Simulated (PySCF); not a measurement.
**Geometry relaxation, with input and output: CO$_{2}$**

The run: geometry relaxation of CO$_{2}$, SMILES O=C=O. Method and program: HF/3-21G, RHF (PySCF 2.14.0).

The geometry comes from this level: GFN2-xTB symmetrised. Figures and captions count atoms from 1; the log counts them from 0 in places.

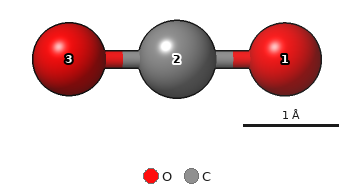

Figure 1. The input geometry (ball-and-stick view, seen at a tilt; atoms are numbered from 1 in the order of the input).

### Input file (job.py)
```python
import numpy
from pyscf import gto, symm
from pyscf.hessian import thermo
from pyscf.geomopt.geometric_solver import kernel as optimise

mol = gto.M(
    atom='mol.xyz',
    basis='3-21g',
    charge=0,
    max_memory=1860,
    verbose=3,
)

mf = mol.RHF()
mf.conv_tol = 1e-10
converged, mol_eq = optimise(mf, maxsteps=80)
print('converged:', converged)
print(mol_eq.tostring())

mf.reset(mol_eq)
mol = mol_eq
mf.kernel()
e_final = mf.e_tot
print('Final energy', e_final)
hess = mf.Hessian().kernel()
modes = thermo.harmonic_analysis(mol, hess)
print('frequencies (1/cm)', numpy.round(modes['freq_wavenumber'], 1))
symm.geom.TOLERANCE = 1e-3  # for the symmetry number
th = thermo.thermo(mf, modes['freq_au'], 298.15, 101325)
thermo.dump_thermo(mol, th)
```

### File mol.xyz
```
3
CO2
O      0.000000     0.000000    -1.143608
C      0.000000     0.000000     0.000000
O      0.000000     0.000000     1.143608
```

Run on 1 thread of Arm Neoverse V2, 24 GiB of memory available, shared host.

Run as:
```bash
OMP_NUM_THREADS=1 python job.py
```

### Log
```
#|     Arguments passed to driver run_optimizer():      |#
customengine              <pyscf.geomopt.geometric_solver.PySCFEngine object>
maxiter                   80
----------------------------------------------------------
Custom engine selected.
Bonds will be generated from interatomic distances less than 1.20 times sum of covalent radii
9 internal coordinates being used (instead of 9 Cartesians)
Internal coordinate system (atoms numbered from 1):
Distance 1-2
Distance 2-3
LinearAngleX 1-2-3
LinearAngleY 1-2-3
Translation-X 1-3
Translation-Y 1-3
Translation-Z 1-3
Rotation-A 1-3
Rotation-B 1-3
Rotation-C 1-3
<class 'geometric.internal.Distance'> : 2
<class 'geometric.internal.LinearAngle'> : 2
<class 'geometric.internal.TranslationX'> : 1
<class 'geometric.internal.TranslationY'> : 1
<class 'geometric.internal.TranslationZ'> : 1
<class 'geometric.internal.RotationA'> : 1
<class 'geometric.internal.RotationB'> : 1
<class 'geometric.internal.RotationC'> : 1
> ===== Optimization Info: ====
> Job type: Energy minimization
> Maximum number of optimization cycles: 80
> Initial / maximum trust radius (Angstrom): 0.100 / 0.300
> Convergence Criteria:
> Will converge when all 5 criteria are reached:
>  |Delta-E| < 1.00e-06
>  RMS-Grad  < 3.00e-04
>  Max-Grad  < 4.50e-04
>  RMS-Disp  < 1.20e-03
>  Max-Disp  < 1.80e-03
> === End Optimization Info ===

Geometry optimization cycle 1
Cartesian coordinates (Angstrom)
 Atom        New coordinates             dX        dY        dZ
   O   0.000000   0.000000  -1.143608    0.000000  0.000000  0.000000
   C   0.000000   0.000000   0.000000    0.000000  0.000000  0.000000
   O   0.000000   0.000000   1.143608    0.000000  0.000000  0.000000

WARN: Mole.unit (angstrom) is changed to Bohr

converged SCF energy = -186.560588063186
--------------- RHF_Scanner gradients ---------------
         x                y                z
0 O    -0.0000000000     0.0000000000     0.0295711379
1 C     0.0000000000    -0.0000000000     0.0000000000
2 O     0.0000000000    -0.0000000000    -0.0295711379
----------------------------------------------
cycle 1: E = -186.560588063  dE = -186.561  norm(grad) = 0.0418199
Step    0 : Gradient = 2.414e-02/2.957e-02 (rms/max) Energy = -186.5605880632
Hessian Eigenvalues: 5.00000e-02 5.00000e-02 5.00000e-02 ... 2.50000e-01 1.39150e+00 1.39150e+00

Geometry optimization cycle 2
Cartesian coordinates (Angstrom)
 Atom        New coordinates             dX        dY        dZ
   O   0.000000  -0.000000  -1.154854    0.000000 -0.000000 -0.011246
   C  -0.000000   0.000000  -0.000000   -0.000000  0.000000 -0.000000
   O  -0.000000   0.000000   1.154854   -0.000000  0.000000  0.011246
converged SCF energy = -186.561253874192
--------------- RHF_Scanner gradients ---------------
         x                y                z
0 O     0.0000000000     0.0000000000     0.0021190990
1 C    -0.0000000000     0.0000000000    -0.0000000000
2 O    -0.0000000000    -0.0000000000    -0.0021190990
----------------------------------------------
cycle 2: E = -186.561253874  dE = -0.000665811  norm(grad) = 0.00299686
Step    1 : Displace = 9.182e-03/1.125e-02 (rms/max) Trust = 1.000e-01 (=) Grad = 1.730e-03/2.119e-03 (rms/max) E (change) = -186.5612538742 (-6.658e-04) Quality = 1.059
Hessian Eigenvalues: 5.00000e-02 5.00000e-02 5.00000e-02 ... 2.50000e-01 1.29179e+00 1.39150e+00

Geometry optimization cycle 3
Cartesian coordinates (Angstrom)
 Atom        New coordinates             dX        dY        dZ
   O   0.000000  -0.000000  -1.155722   -0.000000 -0.000000 -0.000868
   C  -0.000000   0.000000  -0.000000    0.000000 -0.000000  0.000000
   O  -0.000000   0.000000   1.155722    0.000000  0.000000  0.000868
converged SCF energy = -186.561257492393
--------------- RHF_Scanner gradients ---------------
         x                y                z
0 O    -0.0000000000     0.0000000000     0.0000886644
1 C     0.0000000000    -0.0000000000    -0.0000000000
2 O    -0.0000000000     0.0000000000    -0.0000886644
----------------------------------------------
cycle 3: E = -186.561257492  dE = -3.6182e-06  norm(grad) = 0.00012539
Step    2 : Displace = 7.088e-04/8.681e-04 (rms/max) Trust = 1.414e-01 (+) Grad = 7.239e-05/8.866e-05 (rms/max) E (change) = -186.5612574924 (-3.618e-06) Quality = 1.041
Hessian Eigenvalues: 5.00000e-02 5.00000e-02 5.00000e-02 ... 2.50000e-01 1.23774e+00 1.39150e+00

Geometry optimization cycle 4
Cartesian coordinates (Angstrom)
 Atom        New coordinates             dX        dY        dZ
   O  -0.000000  -0.000000  -1.155760   -0.000000  0.000000 -0.000038
   C  -0.000000   0.000000  -0.000000   -0.000000  0.000000 -0.000000
   O   0.000000   0.000000   1.155760    0.000000 -0.000000  0.000038
converged SCF energy = -186.561257498758
--------------- RHF_Scanner gradients ---------------
         x                y                z
0 O    -0.0000000000    -0.0000000000    -0.0000004303
1 C     0.0000000000     0.0000000000    -0.0000000000
2 O     0.0000000000    -0.0000000000     0.0000004303
----------------------------------------------
cycle 4: E = -186.561257499  dE = -6.36527e-09  norm(grad) = 6.08599e-07
```

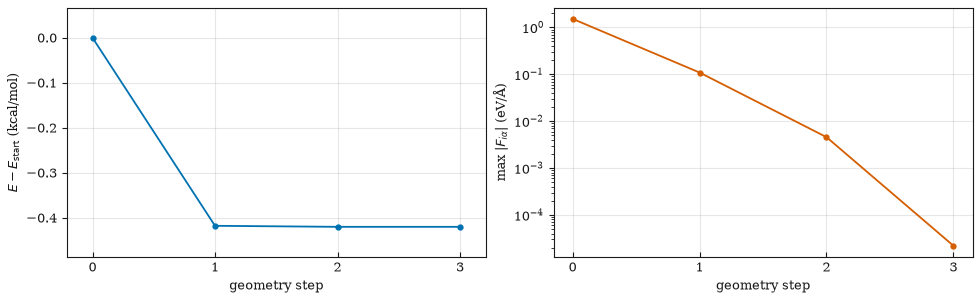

Figure 2. Progress of the relaxation, step by step (steps are counted from 0). The largest moves after the best rigid fit, 0.012 Å, are those of O1 and O3. C stays in place. Distances before and after: C2–O3 1.144 → 1.156 Å. After 3 geometry steps the energy has fallen by 0.42 kcal/mol. The largest force component goes from 1.5 to under 0.0001 eV/Å. (Atoms are counted from 1 in the order of the input.)

```
Step    3 : Displace = 3.095e-05/3.791e-05 (rms/max) Trust = 2.000e-01 (+) Grad = 3.514e-07/4.303e-07 (rms/max) E (change) = -186.5612574988 (-6.365e-09) Quality = 1.002
Hessian Eigenvalues: 5.00000e-02 5.00000e-02 5.00000e-02 ... 2.50000e-01 1.23774e+00 1.39150e+00
Converged! =D

converged: True
O          -0.00000000       -0.00000000       -1.15575966
C          -0.00000000        0.00000000       -0.00000000
O           0.00000000        0.00000000        1.15575966
converged SCF energy = -186.561257498761
Final energy -186.561257498761
frequencies (1/cm) [ 658.8  658.8 1427.4 2462.5]
temperature 298.1500 [K]
pressure 101325.00 [Pa]
Rotational constants [GHz] inf 11.82386 11.82386
Symmetry number 2
Zero-point energy (ZPE) 0.01186 [Eh]   31147.769 [J/mol]
                           tot       elec      trans        rot        vib
Entropy [J/mol/K]       213.649      0.000    155.944     54.635      3.071
Cv [J/mol/K]             28.814      0.000     12.472      8.314      8.027
Cp [J/mol/K]             37.128      0.000     20.786      8.314      8.027
Internal energy [J/mol]                      3718.434   2478.956  31849.951
Internal energy [Eh]   -186.54677  -186.56126
Enthalpy [J/mol]                             6197.391   2478.956  31849.951
Enthalpy [Eh]          -186.54582
Gibbs free energy [J/mol]                  -40297.197 -13810.368  30934.439
Gibbs free energy [Eh] -186.57008
```

### Trajectory as extended XYZ (Å, eV, eV/Å), 4 frames, from step=0 to step=3
```
3
Properties=species:S:1:pos:R:3:forces:R:3 step=0 energy=-5076.57222
O     0.0000    0.0000   -1.1436    0.0000   0.0000  -1.5206
C     0.0000    0.0000    0.0000    0.0000   0.0000   0.0000
O     0.0000    0.0000    1.1436    0.0000   0.0000   1.5206
3
Properties=species:S:1:pos:R:3:forces:R:3 step=1 energy=-5076.59034
O     0.0000    0.0000   -1.1549    0.0000   0.0000  -0.1090
C     0.0000    0.0000    0.0000    0.0000   0.0000   0.0000
O     0.0000    0.0000    1.1549    0.0000   0.0000   0.1090
3
Properties=species:S:1:pos:R:3:forces:R:3 step=2 energy=-5076.59044
O     0.0000    0.0000   -1.1557    0.0000   0.0000  -0.0046
C     0.0000    0.0000    0.0000    0.0000   0.0000   0.0000
O     0.0000    0.0000    1.1557    0.0000   0.0000   0.0046
3
Properties=species:S:1:pos:R:3:forces:R:3 step=3 energy=-5076.59044
O     0.0000    0.0000   -1.1558    0.0000   0.0000   0.0000
C     0.0000    0.0000    0.0000    0.0000   0.0000   0.0000
O     0.0000    0.0000    1.1558    0.0000   0.0000   0.0000
```

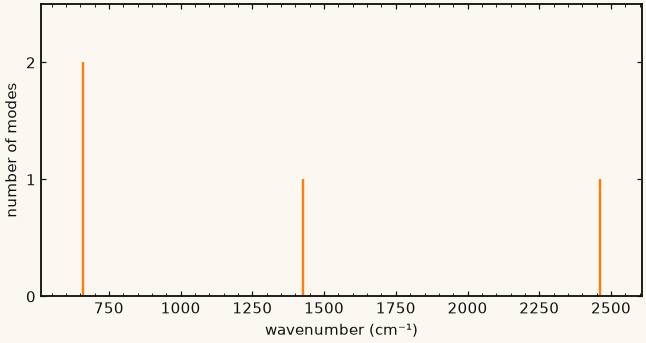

Figure 3. Harmonic vibrational wavenumbers from the force constants; neighbouring modes closer than 8 cm⁻¹ are counted in one stick. 4 modes from 659 to 2463 cm⁻¹, none imaginary.

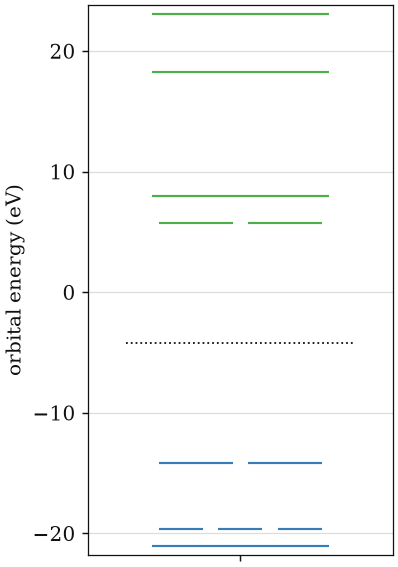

Figure 4. Orbital energies near the frontier; the dotted line parts filled from empty levels, and levels within 0.02 eV of each other stand side by side. Highest filled −14.19 eV, lowest empty 5.74 eV, 19.93 eV apart.

### Summary

```csv
quantity,value
outcome,converged
total energy,−186.561257 hartree
basis functions,27
HOMO,−14.19 eV
LUMO,5.74 eV
zero-point energy,0.011864 hartree
dipole moment,0.00 D
"wavenumbers, lowest and highest",659 and 2463 cm⁻¹
wall time,1.4 s
peak memory,0.13 GiB
```
